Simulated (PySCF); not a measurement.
**C2H8Cd2O2 ((HCd-mu-OMe)2): density, localisation and related maps**

Input

```
{"job": {"kind": "uv", "xc": "CAM-B3LYP", "basis": "def2-SVPD", "ip": true, "nstates": 10}, "charge": 0, "multiplicity": 1}
Cd     0.400018    -0.455010     1.581175
H      0.833858    -0.924996     3.120922
O     -1.261319    -0.365301     0.214088
C     -2.578855    -0.749498     0.460700
Cd    -0.410458     0.475743    -1.581020
H     -0.833377     0.914070    -3.132450
O      1.241199     0.424762    -0.202724
C      2.578469     0.734281    -0.447839
H     -3.234831    -0.536397    -0.403832
H     -2.666507    -1.834154     0.668490
H     -3.013851    -0.217062     1.329220
H      3.194665    -0.168336    -0.632978
H      3.039549     1.271249     0.403276
H      2.691998     1.386838    -1.333789
```

Launched as:

```sh
OMP_NUM_THREADS=1 python probes_run.py task.json out
```

Geometry: PBE0-D3(BJ)/def2-SVP; core potentials replace the inner electrons of Cd.

Method: CAM-B3LYP/def2-SVPD, SCF density, gas phase, scalar-relativistic core potentials on the heavy atoms in PySCF 2.14.0.

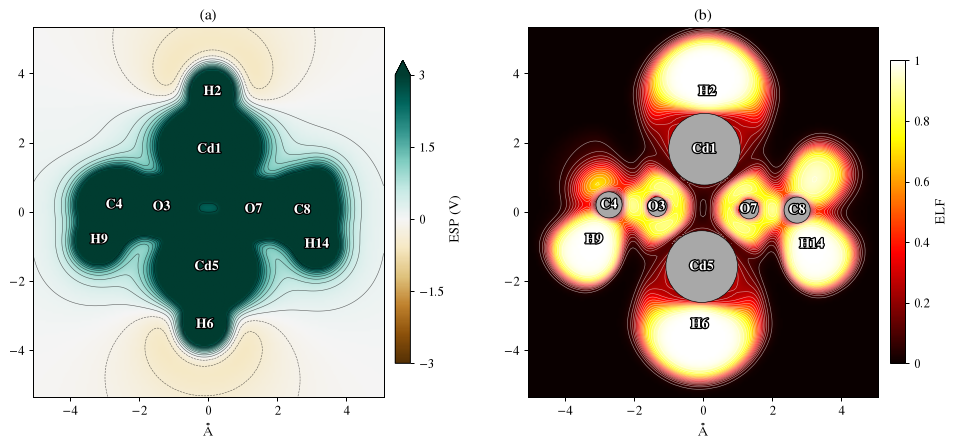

Figure 1. (a) molecular electrostatic potential; (b) electron localisation function on the plane of atoms H6, Cd5 and O7. Grey discs cover the atomic cores in the ELF map.

What does the map show?

The section cuts through Cd, H, O and C sites. C–O (1.39 Å): the ELF peaks at about 0.90 between the atoms: a shared but strongly polarised pair. Cd–O (2.15 Å): the ELF peaks at about 0.85 in the valence shell of O, 0.6 Å from its nucleus, and drops to about 0.10 between the two atoms. C–H (1.11 Å): the ELF climbs to about 1 towards the hydrogen, as it does in any bond to H: a covalent bond by its length. Cd–H (1.67 Å): the ELF climbs to about 1 towards the hydrogen. In this plane, outside the dense part of the molecule, the potential is most negative (−0.6 V) near H2.

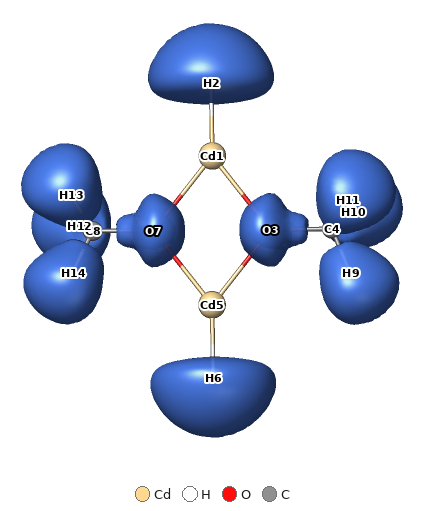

Figure 2. Isosurface of the electron localisation function at 0.75 (blue), seen across its widest extent. Only the valence region is drawn (cores and ρ < 0.01 e/Å³ removed).

Identify the bonds, lone pairs and shells in this picture.

The surface consists of eight regions around hydrogen nuclei and two regions on O in which the atom's valence shell and bonds are merged.

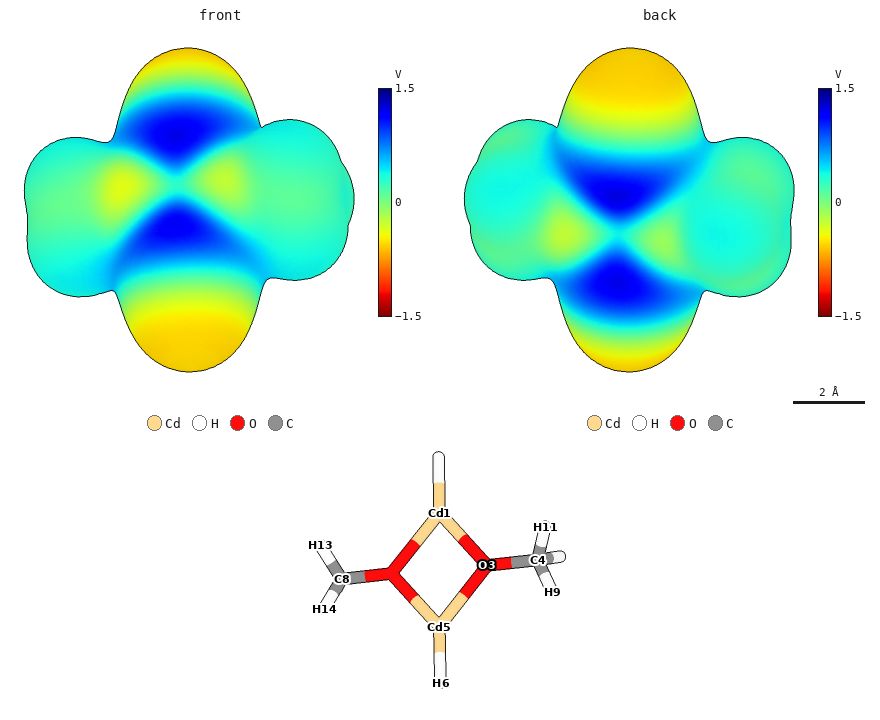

Figure 3. The molecular electrostatic potential painted on the density surface at 0.001 e/bohr³, seen from the front and from behind; the colour scale runs from red (negative) to blue (positive). The bare structure is drawn below in the same view.

Describe the electrostatic potential map.

The most negative region (about −0.6 V, or −14 kcal/mol for a unit charge) lies over H2 and H6, the most positive (about +1.2 V, or +28 kcal/mol for a unit charge) over Cd1 and Cd5.

The TDDFT CAM-B3LYP/def2-SVPD run behind this (14 atoms in its input) needed 4.5 min on one thread of Arm Neoverse V1, with a peak memory of 1.4 GiB. The host was shared with other jobs.
